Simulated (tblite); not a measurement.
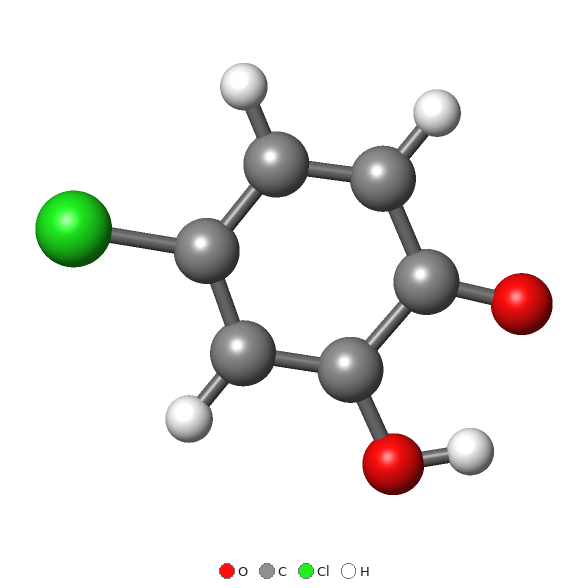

The picture comes from a calculation with tblite.

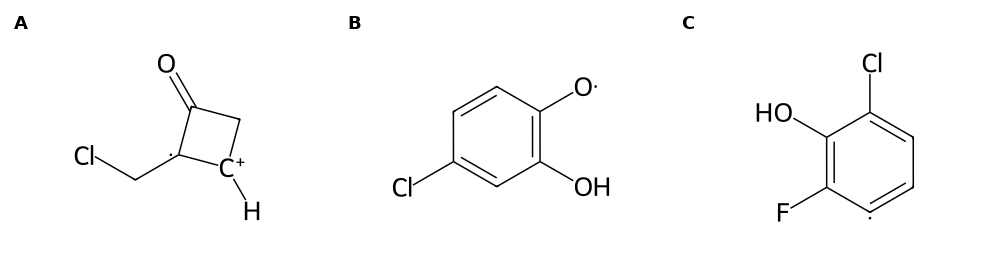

The first picture shows one of the molecules drawn in the second. Which?

B, `[O]c1ccc(Cl)cc1O`.

Timing: 3 timed runs behind this (inputs of 12 to 13 atoms) took 0.28 to 0.39 s of wall time each, on one thread of AMD EPYC 9R45 or Arm Neoverse V1. The hosts were shared, so the times are rough.
